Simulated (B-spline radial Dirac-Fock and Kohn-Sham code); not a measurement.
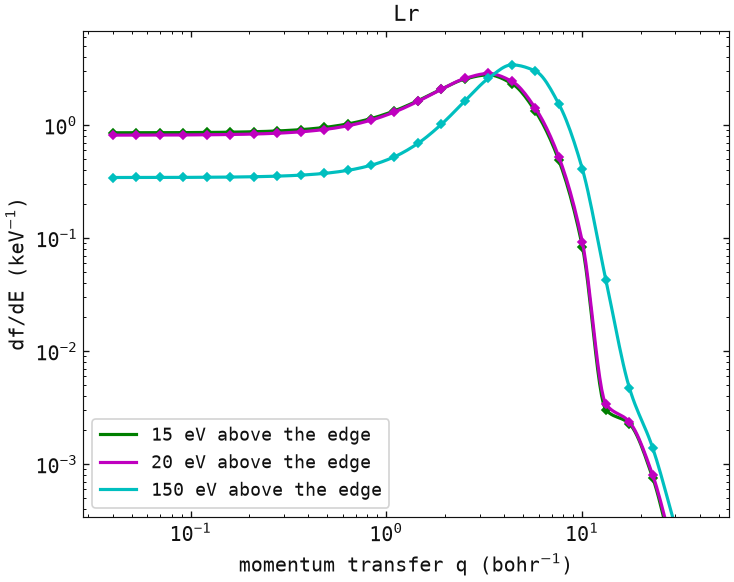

Fig. 1. The generalised oscillator strength of one subshell against momentum transfer, at the energies in the key. System: atomic Lr, O2 (5p1/2) edge at 426.6 eV (a computed orbital energy). The calculation used first Born approximation, a Dirac–Hartree–Slater potential with a Latter tail, continuum alone (no white lines) (a B-spline radial code).

At 150 eV above the edge the optical limit (small q) is 0.344 keV⁻¹; the strength rises to 3.42 keV⁻¹ at q ≈ 4.4 bohr⁻¹ and has dropped to half near q ≈ 7.4 bohr⁻¹. At 15 eV above the edge the optical limit is 0.857 keV⁻¹.
